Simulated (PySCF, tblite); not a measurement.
# C6H9BN2: geometry, infrared bands and NMR shifts

Aim: predict the infrared bands and NMR shifts of C6H9BN2 (`[BH3-][N+]#CCC(=C)CC#N`).

Programs: tblite 0.8.0 and PySCF 2.14.0, with density-fitted response routines of our own. Each step states its level of theory. These are calculated values for one molecule in the gas phase, unless marked as measured. Atoms are numbered from 0 throughout.

**1. Starting geometry**

18 atoms, charge 0, multiplicity 1; geometry from: force field or distance geometry start.

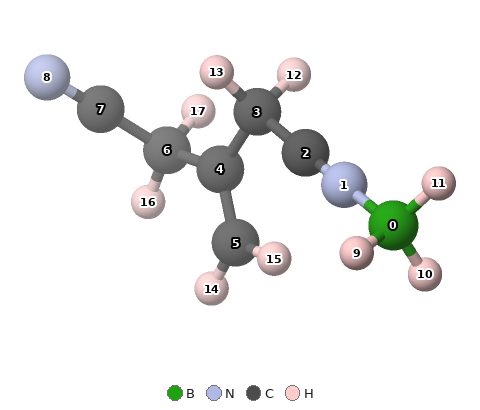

The starting geometry (boron green, nitrogen light blue, carbon dark grey, hydrogen pink), atoms numbered.

**2. Optimising the geometry with GFN2-xTB**

The job: settings as JSON, then the geometry in Å.

```
{"job": {"kind": "relax", "xc": "GFN2-xTB", "basis": "xTB"}, "charge": 0, "multiplicity": 1}
B      3.647500    -0.205900     0.107400
N      2.201800     0.212600     0.241100
C      1.099000     0.531000     0.383000
C     -0.309100     0.954400     0.538600
C     -1.144200    -0.013300    -0.177900
C     -0.570500    -1.011500    -0.830100
C     -2.634300     0.074600    -0.257000
C     -3.183000    -0.007800     1.105300
N     -3.620500    -0.094000     2.193400
H      3.908900    -1.121500     0.795000
H      3.770900    -0.522200    -1.029500
H      4.371600     0.689300     0.353200
H     -0.443400     1.957000     0.088400
H     -0.579500     1.078200     1.606500
H     -1.104600    -1.757200    -1.392200
H      0.518100    -1.108200    -0.792000
H     -3.068800    -0.719800    -0.899200
H     -2.868700     1.070600    -0.670100
```

Started as:

```
$ OMP_NUM_THREADS=1 python probes_run.py task.json out
```

This one command runs all jobs of the session in turn.

What it wrote:

```text
step      E/eV     max force
  0    -663.99797    4.009
  1    -663.81325   12.272
  2    -664.21414    1.031
  3    -664.25484    0.907
  4    -664.31363    1.592
  5    -664.35591    1.429
  6    -664.38918    0.557
  7    -664.40629    0.433
  8    -664.42084    0.508
  9    -664.43363    0.484
 10    -664.44393    0.267
 11    -664.45223    0.232
 12    -664.45917    0.286
 13    -664.46490    0.255
 14    -664.46913    0.179
 15    -664.47220    0.122
 16    -664.47485    0.169
 17    -664.47766    0.148
 18    -664.48042    0.153
 19    -664.48279    0.101
 20    -664.48481    0.121
 21    -664.48656    0.114
 22    -664.48793    0.109
 23    -664.48897    0.091
 24    -664.48986    0.099
 25    -664.49073    0.100
 26    -664.49150    0.090
 27    -664.49206    0.069
 28    -664.49253    0.052
 29    -664.49309    0.058
 30    -664.49381    0.066
 31    -664.49454    0.072
 32    -664.49512    0.063
 33    -664.49562    0.057
 34    -664.49612    0.050
 35    -664.49659    0.065
 36    -664.49694    0.055
 37    -664.49721    0.041
 38    -664.49750    0.043
 39    -664.49783    0.053
 40    -664.49818    0.060
 41    -664.49854    0.059
 42    -664.49893    0.061
 43    -664.49936    0.059
 44    -664.49972    0.043
 45    -664.49996    0.033
 46    -664.50012    0.033
 47    -664.50032    0.037
 48    -664.50060    0.057
 49    -664.50095    0.070
 50    -664.50131    0.065
 51    -664.50166    0.057
 52    -664.50200    0.057
 53    -664.50228    0.040
 54    -664.50250    0.037
 55    -664.50271    0.041
 56    -664.50299    0.059
 57    -664.50341    0.071
 58    -664.50392    0.078
 59    -664.50441    0.080
 60    -664.50481    0.053
 61    -664.50517    0.058
 62    -664.50548    0.051
 63    -664.50569    0.042
 64    -664.50579    0.026
 65    -664.50582    0.016
 66    -664.50585    0.015
 67    -664.50587    0.014
 68    -664.50588    0.008
```

The steps of the relaxation: (not every step is listed) (the energy doesn't fall at every step)

| step | energy from step 0 (eV) | largest force (eV/Å) |
| --- | --- | --- |
| 0 | 0.0000 | 4.0086 |
| 1 | 0.1847 | 12.2718 |
| 2 | -0.2162 | 1.0310 |
| 3 | -0.2569 | 0.9072 |
| 4 | -0.3157 | 1.5916 |
| 5 | -0.3579 | 1.4292 |
| 6 | -0.3912 | 0.5568 |
| 7 | -0.4083 | 0.4332 |
| 8 | -0.4229 | 0.5081 |
| 13 | -0.4669 | 0.2548 |
| 18 | -0.4824 | 0.1527 |
| 23 | -0.4910 | 0.0909 |
| 28 | -0.4946 | 0.0516 |
| 33 | -0.4977 | 0.0570 |
| 38 | -0.4995 | 0.0426 |
| 43 | -0.5014 | 0.0595 |
| 48 | -0.5026 | 0.0575 |
| 53 | -0.5043 | 0.0396 |
| 58 | -0.5059 | 0.0780 |
| 63 | -0.5077 | 0.0425 |
| 64 | -0.5078 | 0.0265 |
| 65 | -0.5078 | 0.0163 |
| 66 | -0.5079 | 0.0149 |
| 67 | -0.5079 | 0.0136 |
| 68 | -0.5079 | 0.0078 |

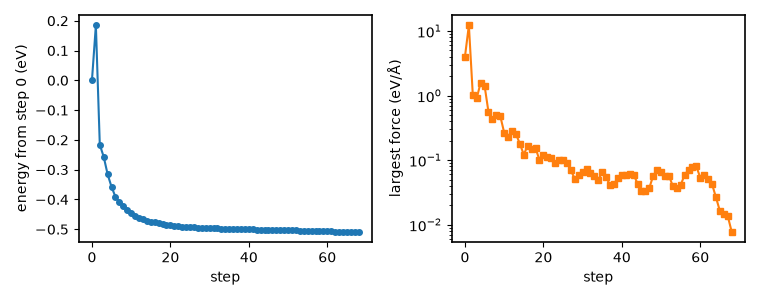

Energy and force, step by step.

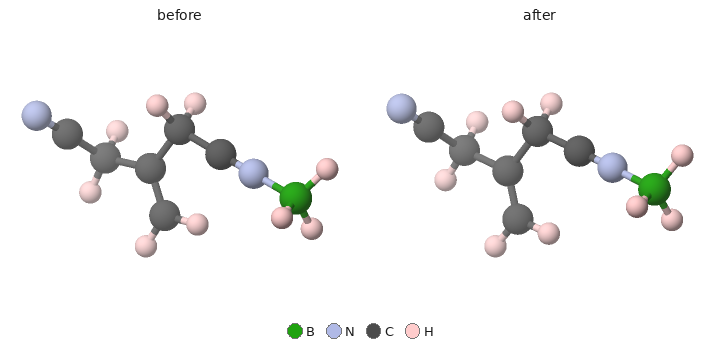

The geometry before (left) and after (right).

Distances of close pairs at the start and the end, largest changes first:

| bond | before (Å) | after (Å) | change (Å) |
| --- | --- | --- | --- |
| B0–N1 | 1.511 | 1.461 | -0.050 |
| C3–C4 | 1.465 | 1.515 | +0.049 |
| C2–C3 | 1.479 | 1.437 | -0.041 |
| C7–N8 | 1.176 | 1.142 | -0.034 |
| C6–C7 | 1.471 | 1.444 | -0.027 |
| C6–H16 | 1.110 | 1.092 | -0.018 |
| B0–H9 | 1.174 | 1.192 | +0.018 |
| C5–H15 | 1.094 | 1.076 | -0.017 |

The final coordinates are the input of the step that follows.

**3. Harmonic vibrations with GFN2-xTB**

The job: settings as JSON, then the geometry in Å.

```
{"job": {"kind": "ir", "xc": "GFN2-xTB", "basis": "xTB"}, "charge": 0, "multiplicity": 1}
B      3.676463    -0.082597     0.175150
N      2.260667     0.261745     0.286665
C      1.142625     0.519862     0.373885
C     -0.258998     0.824194     0.463718
C     -1.133194    -0.150812    -0.297158
C     -0.671833    -1.201799    -0.950942
C     -2.606616     0.176273    -0.224629
C     -3.071583     0.087758     1.139432
N     -3.408632     0.020342     2.228867
H      3.848543    -0.984528     0.935479
H      3.841211    -0.393788    -0.964870
H      4.275988     0.902238     0.476710
H     -0.422301     1.840679     0.083581
H     -0.553930     0.818513     1.521249
H     -1.328702    -1.878558    -1.470163
H      0.379484    -1.427845    -0.995310
H     -3.184257    -0.520325    -0.836442
H     -2.793694     1.194965    -0.581518
```

What it wrote:

```text
mode    cm-1     km/mol
  1     -18.7      0.05
  2      24.8      9.40
  3      47.9      9.25
  4      79.3      1.86
  5     125.3      3.88
  6     158.4      0.14
  7     216.9      0.16
  8     307.4      2.36
  9     320.8      0.28
 10     372.0      3.22
 11     383.5      1.14
 12     404.9      6.55
 13     473.2      3.17
 14     575.5      0.85
 15     696.1      0.33
 16     737.9     40.86
 17     843.1      9.05
 18     848.3     11.85
 19     859.3      7.26
 20     903.4     22.00
 21     911.4     16.97
 22     936.6      4.66
 23     954.8      2.83
 24    1003.7      6.91
 25    1078.1    136.36
 26    1101.0     49.39
 27    1105.4     19.30
 28    1139.9      0.84
 29    1172.3      8.50
 30    1175.4      8.14
 31    1203.4     11.51
 32    1257.3     20.36
 33    1295.6     58.08
 34    1402.3     12.90
 35    1405.3      6.64
 36    1419.9      8.64
 37    1727.5     22.94
 38    2369.0     99.83
 39    2414.2    198.44
 40    2417.5    203.63
 41    2427.3    181.08
 42    2444.0    261.50
 43    2903.3      5.83
 44    2926.1      6.87
 45    2939.7     13.19
 46    2983.9      8.45
 47    3114.9      6.84
 48    3142.2     19.30
```

The strongest bands and the atoms that carry them (share of the mass-weighted mode):

| cm⁻¹ | km/mol | atoms |
| --- | --- | --- |
| 1078 | 136.4 | N1 27 %, C3 23 %, C2 14 %, H13 13 % |
| 1101 | 49.4 | H11 27 %, H10 27 %, H9 27 %, B0 19 % |
| 1296 | 58.1 | C3 36 %, H12 21 %, H13 19 %, C4 16 % |
| 2369 | 99.8 | C2 56 %, N1 39 % |
| 2414 | 198.4 | C7 60 %, N8 39 % |
| 2418 | 203.6 | H10 76 % |
| 2427 | 181.1 | H9 49 %, H11 41 % |
| 2444 | 261.5 | H11 45 %, H9 34 %, H10 15 % |

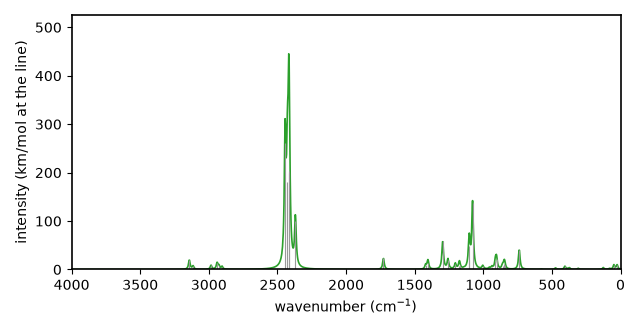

The infrared spectrum from these modes, unscaled. Lines are broadened to a width of 14 cm⁻¹ (Lorentzian).

**4. NMR shieldings: PBE0/pcSseg-1**

The job, as its differences from that of step 3:

```diff
@@ -1,2 +1,2 @@
-{"job": {"kind": "ir", "xc": "GFN2-xTB", "basis": "xTB"}, "charge": 0, "multiplicity": 1}
+{"job": {"kind": "nmr", "xc": "PBE0", "basis": "pcSseg-1"}, "charge": 0, "multiplicity": 1}
 B      3.676463    -0.082597     0.175150
```

Level: GIAO PBE0/pcSseg-1 NMR shielding, non-relativistic, gas phase.

What it wrote:

```text
coarse grid: 15312 points
cycle   1  E = -367.6604772546  dE =  1.352e+00  |g| = 6.562e-01  |ddm| = 3.909e+00
cycle   2  E = -367.2749471958  dE =  3.855e-01  |g| = 1.457e+00  |ddm| = 1.722e+00
cycle   3  E = -367.7823159408  dE = -5.074e-01  |g| = 1.473e-01  |ddm| = 1.141e+00
cycle   4  E = -367.7871954953  dE = -4.880e-03  |g| = 5.921e-02  |ddm| = 1.548e-01
cycle   5  E = -367.7878404030  dE = -6.449e-04  |g| = 2.337e-02  |ddm| = 4.822e-02
cycle   6  E = -367.7879462393  dE = -1.058e-04  |g| = 9.528e-03  |ddm| = 1.862e-02
cycle   7  E = -367.7879658069  dE = -1.957e-05  |g| = 1.440e-03  |ddm| = 7.305e-03
cycle   8  E = -367.7879662346  dE = -4.277e-07  |g| = 6.440e-04  |ddm| = 1.690e-03
final grid: 148792 points
cycle   9  E = -367.8389388501  dE = -4.777e-05  |g| = 7.599e-03  |ddm| = 3.578e-02
cycle  10  E = -367.8389384650  dE =  3.851e-07  |g| = 7.946e-03  |ddm| = 1.443e-02
cycle  11  E = -367.8389539573  dE = -1.549e-05  |g| = 1.722e-03  |ddm| = 7.415e-03
cycle  12  E = -367.8389545992  dE = -6.419e-07  |g| = 3.650e-04  |ddm| = 1.230e-03
cycle  13  E = -367.8389546192  dE = -2.003e-08  |g| = 2.190e-04  |ddm| = 4.015e-04
cycle  14  E = -367.8389546297  dE = -1.052e-08  |g| = 5.985e-05  |ddm| = 1.801e-04
cycle  15  E = -367.8389546306  dE = -8.698e-10  |g| = 8.284e-06  |ddm| = 5.696e-05
converged SCF energy = -367.8389546306

GIAO shielding tensors (ppm)
atom      isotropic    diamagn.    paramagn.     s11        s22        s33       span
  0 B      143.994     194.477     -50.483    132.140    132.311    167.532     35.392
  1 N       21.356     330.931    -309.575   -135.005   -118.716    317.789    452.793
  2 C       73.914     270.629    -196.715    -18.510    -14.717    254.970    273.480
  3 C      161.293     251.188     -89.896    142.827    159.708    181.343     38.516
  4 C       48.910     263.864    -214.954    -69.455     66.106    150.079    219.534
  5 C       59.029     255.316    -196.287    -47.046     69.722    154.409    201.455
  6 C      160.240     245.594     -85.354    146.690    154.843    179.186     32.496
  7 C       66.742     260.862    -194.121    -48.005    -44.637    292.866    340.872
  8 N      -38.970     338.326    -377.296   -214.083   -196.859    294.033    508.116
  9 H       29.716      30.729      -1.013     26.441     28.766     33.940      7.499
 10 H       29.731      30.993      -1.262     26.351     28.898     33.943      7.592
 11 H       29.741      29.546       0.195     26.357     28.829     34.037      7.680
 12 H       28.623      30.153      -1.529     23.233     28.857     33.781     10.549
 13 H       27.762      31.185      -3.423     22.135     28.403     32.750     10.615
 14 H       25.854      31.388      -5.533     23.108     24.541     29.914      6.807
 15 H       25.690      34.241      -8.551     23.550     24.286     29.234      5.685
 16 H       28.489      26.815       1.675     23.927     27.731     33.810      9.883
 17 H       28.881      26.764       2.117     25.380     27.299     33.964      8.584
```

Wall time 42 s (1 thread of Arm Neoverse V1, shared host); peak memory 0.86 GiB.

Shifts follow as δ = σ(reference) − σ, with reference shieldings (ppm) from runs at the same level and on the same kind of geometry: 1H TMS 31.72, 13C TMS 186.9, 15N NH3 267.7, 11B BF3·OEt2 100.1. The references are single molecules in the gas phase, so shifts against H2O, NH3, PH3, H3PO4 or CFCl3 are not on the usual liquid scales and can be off by tens of ppm. Atoms listed in one row are averaged.

| atoms | environment | σ (ppm) | δ (ppm) | δ scaled to CDCl3 |
| --- | --- | --- | --- | --- |
| C4 | fully substituted alkene carbon | 48.9 | 138.0 | 132.8 |
| C5 | terminal =CH2 carbon | 59.0 | 127.9 | 122.9 |
| C7 | nitrile carbon | 66.7 | 120.2 | 115.4 |
| C2 | nitrilium-type carbon | 73.9 | 113.0 | 108.4 |
| C6 | allylic sp3 CH2 | 160.2 | 26.7 | 24.1 |
| C3 | allylic sp3 CH2 | 161.3 | 25.6 | 23.1 |
| H15 | hydrogen on a terminal =CH2 carbon | 25.69 | 6.03 | 5.79 |
| H14 | hydrogen on a terminal =CH2 carbon | 25.85 | 5.86 | 5.63 |
| H12, H13 | hydrogen on an allylic sp3 CH2 | 28.19 | 3.52 | 3.43 |
| H16, H17 | hydrogen on an allylic sp3 CH2 | 28.69 | 3.03 | 2.96 |
| H9, H10, H11 | hydrogen on a boron bonded to N | 29.73 | 1.99 | – |
| B0 | boron bonded to N, 3 H | 144.0 | -43.9 | – |
| N8 | nitrile nitrogen | -39.0 | 306.7 | – |
| N1 | donor nitrogen of a Lewis adduct | 21.4 | 246.4 | – |

The scaled column applies a straight-line fit of computed shieldings to shifts measured in CDCl3 (root-mean-square error 0.16 ppm for H, 1.9 ppm for C).

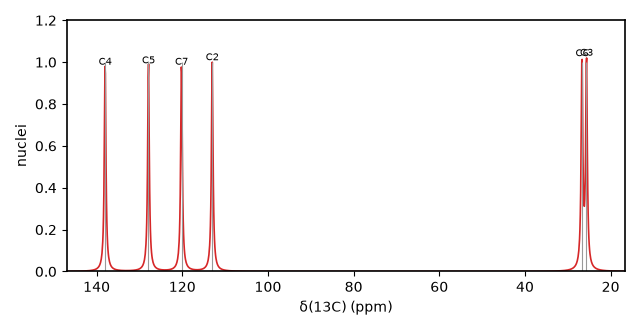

13C lines at the computed shifts, without couplings. Lines are broadened to a width of 0.45 ppm (Lorentzian).

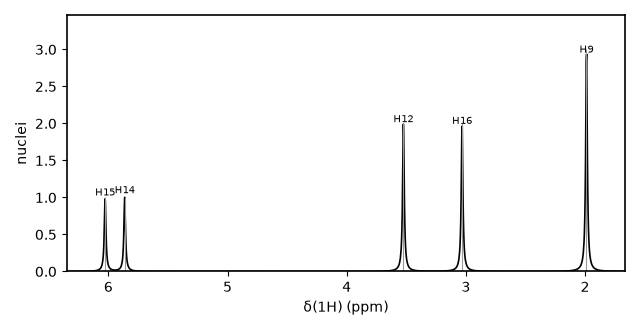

1H lines at the computed shifts, without couplings. Lines are broadened to a width of 0.02 ppm (Lorentzian).

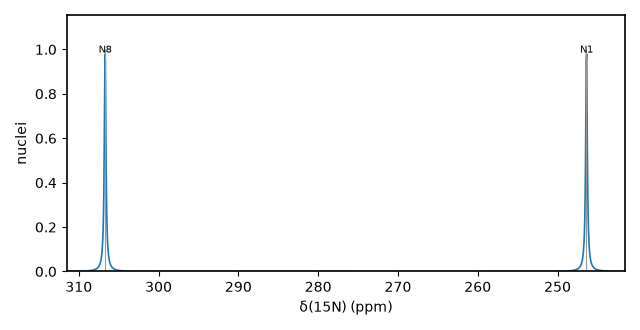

15N lines at the computed shifts, without couplings. Lines are broadened to a width of 0.24 ppm (Lorentzian).

The run also stored atomic charges by several schemes (e):

| atoms | Mulliken | IAO | Hirshfeld | ESP fit |
| --- | --- | --- | --- | --- |
| B0 | -0.12 | -0.43 | -0.10 | -0.17 |
| N1 | -0.26 | 0.05 | 0.01 | -0.10 |
| C2 | 0.23 | 0.20 | 0.17 | 0.43 |
| C3 | -0.01 | -0.30 | -0.03 | -0.63 |
| C4 | -0.48 | 0.03 | 0.02 | 0.42 |
| C5 | 0.01 | -0.30 | -0.08 | -0.58 |
| C6 | -0.09 | -0.30 | -0.04 | -0.62 |
| C7 | 0.05 | 0.13 | 0.09 | 0.50 |
| N8 | -0.23 | -0.23 | -0.21 | -0.49 |

IAO charges:

B0 -0.43; N1 0.05; C2 0.20; C3 -0.30; C4 0.03; C5 -0.30; C6 -0.30; C7 0.13; N8 -0.23; H9 0.01; H10 0.01; H11 0.02; H12 0.19; H13 0.20; H14 0.16; H15 0.17; H16 0.19; H17 0.18

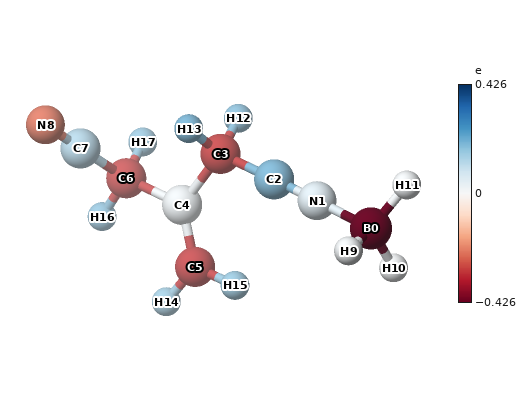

IAO charges, as colours on the atoms.

Mayer bond orders: B0–N1 0.79, N1–C2 2.55, C2–C3 1.05, C3–C4 0.97, C4–C5 2.00, C4–C6 1.04, C6–C7 0.99, C7–N8 3.04.

Orbitals, density, ELF and potential are computed afterwards from the orbital file.

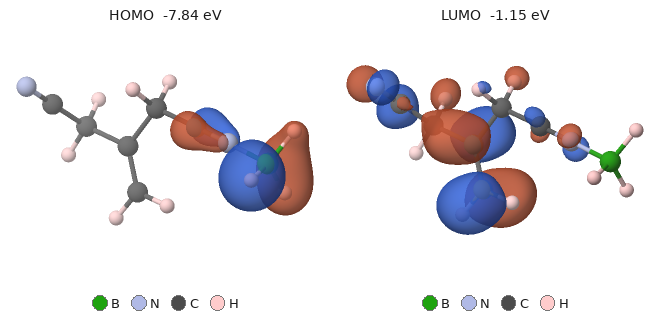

Frontier orbitals at PBE0/pcSseg-1; each surface holds 70 % of the orbital's density, blue and red mark the sign.

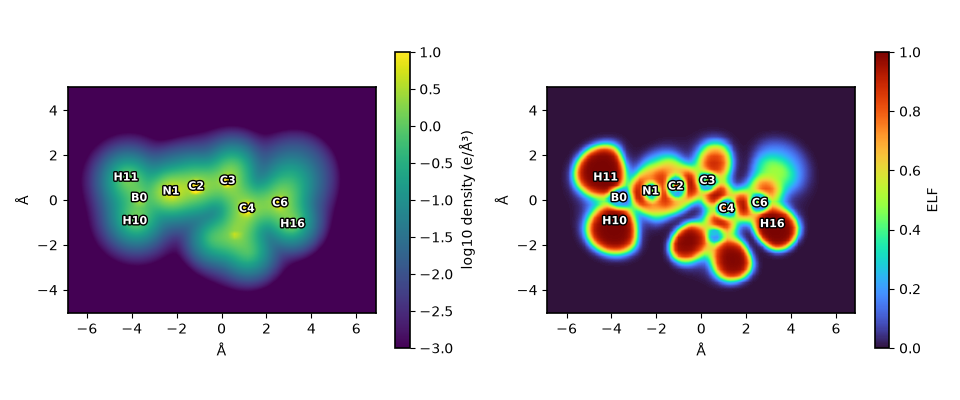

Density (left) and ELF (right) in a plane through or near 9 of the atoms.

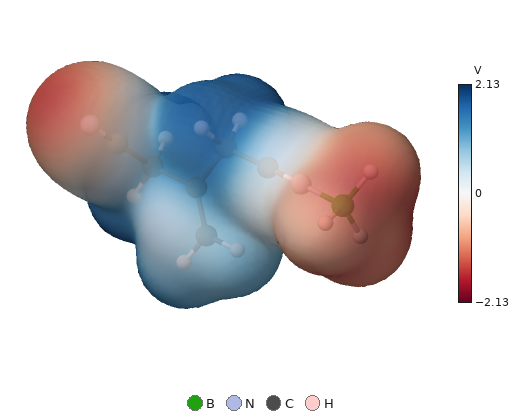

The potential that a unit positive charge feels on the 0.002 e/bohr³ surface, from -1.45 to 2.13 V.

**5. Outcome**

| quantity | value |
| --- | --- |
| strongest single infrared mode (GFN2-xTB) | 2444 cm⁻¹, 262 km/mol |
| zero-point energy (GFN2-xTB) | 84.0 kcal/mol |
| 13C shifts against TMS (PBE0/pcSseg-1) | 138.0, 127.9, 120.2, 113.0, 26.7, 25.6 ppm |
| 1H shifts against TMS (PBE0/pcSseg-1, means over atoms taken as alike) | 6.03, 5.86, 3.52, 3.03, 1.99 ppm |
| 11B shifts against BF3·OEt2 (PBE0/pcSseg-1) | -43.9 ppm |
| 15N shifts against NH3 (PBE0/pcSseg-1) | 306.7, 246.4 ppm |
| surface potential, least and greatest | -1.45 V and 2.13 V |

**Reading.** Relaxing lowered the energy by 0.508 eV in 68 steps; the close pair that moved most is B0–N1, from 1.511 to 1.461 Å. The lowest mode is slightly imaginary (19i cm⁻¹), a soft motion within the noise of the Hessian, so the minimum is not strictly shown. The strongest single mode, at 2444 cm⁻¹, moves mainly H11 and H9. GFN2-xTB is a fitted tight-binding method: band positions and strengths are rough. Its intensities can rank the bands wrongly. The most deshielded carbon is C4 (fully substituted alkene carbon), at 138.0 ppm: as expected for a trigonal carbon in a double bond. At PBE0/pcSseg-1: Shielding is most anisotropic at N8 (span 508 ppm, paramagnetic term -377 ppm). By nearest atom (PBE0/pcSseg-1), the HOMO sits on H9 40 %; H10 20 % and the LUMO on C4, C5 about 27 % each; H14, H15 about 8 % each.
